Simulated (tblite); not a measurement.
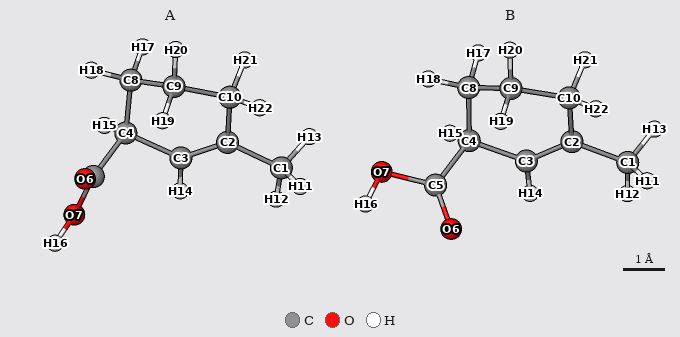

Two geometries of C₈H₁₂O₂, drawn at one scale. One is the start of a relaxation, the other its converged end. Style: ball-and-stick. Shown at a tilt.

The calculation used GFN2-xTB geometry optimisation, gas phase in tblite 0.8.0. 

Question: Which of the two is the end point?

Answer: Structure A is the relaxed one. The energy falls by 4.03 kcal/mol in 174 geometry steps. The largest move after the best rigid fit is that of O6, 1.65 Å. Largest moves by element: O 1.65 Å, H 1.41 Å, C 0.26 Å. Some distances before and after: C2–C3 1.346 → 1.326 Å, O7–H16 0.987 → 0.970 Å, C4–C5 1.531 → 1.515 Å, C2–C10 1.518 → 1.502 Å. Among the angles between lasting bonds that change: C5–O7–H16 102.7° → 110.3°, C3–C4–C5 110.0° → 106.4°, C4–C8–H18 112.1° → 109.5°. Groups turn about C4–C5 by about 95°.
